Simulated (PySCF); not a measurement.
**Run report: NiBr₂, single-point calculation**

NiBr₂, multiplicity 3, computed with UKS-b3lyp/6-31g* (PySCF 2.14.0).

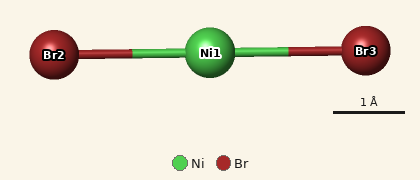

**Figure 1.** The input geometry (ball-and-stick view, seen on its broad side; atoms are numbered from 1 in the order of the input). Sticks mark near contacts.

## The input
```python
from pyscf import gto, dft

mol = gto.M(
    atom='Ni 0 0 0; Br 2.2192 0 0; Br -2.2192 0 0',
    basis='6-31g*',
    charge=0,
    spin=2,
    verbose=3,
)
mf = dft.UKS(mol, xc='b3lyp')
mf.level_shift = 0.3
mf.kernel()
mf.dip_moment()
print('orbital energies (hartree):', [e[max(0, n-3):n+3].round(4) for e, n in zip(mf.mo_energy, mol.nelec)])
```

Launch command:
```bash
OMP_NUM_THREADS=1 python input.py
```

## The program's output
```
WARN: HOMO 0.383168474505786 >= LUMO 0.33877365330956

WARN: HOMO -1.2088749735536 >= LUMO -1.22002687738104

WARN: HOMO -0.42893014295382 >= LUMO -0.435908886667439

converged SCF energy = -6655.9605094485  <S^2> = 2.0028927  2S+1 = 3.0019279
Dipole moment(X, Y, Z, Debye):  0.00000,  0.00000, -0.00000
orbital energies (hartree): [array([-0.3233, -0.3049, -0.3049, -0.046 , -0.0102, -0.0102]), array([-0.3248, -0.314 , -0.314 , -0.1633, -0.1633, -0.0407])]
```

## Summary

```tsv
quantity	value
outcome	converged
SCF energy	−6655.960509 hartree
⟨S²⟩	2.003
dipole moment	0.00 D
hardware	1 CPU thread, shared host
wall time	45 s
```

Hardware used: one thread of Arm Neoverse N1. The machine was shared with other jobs.
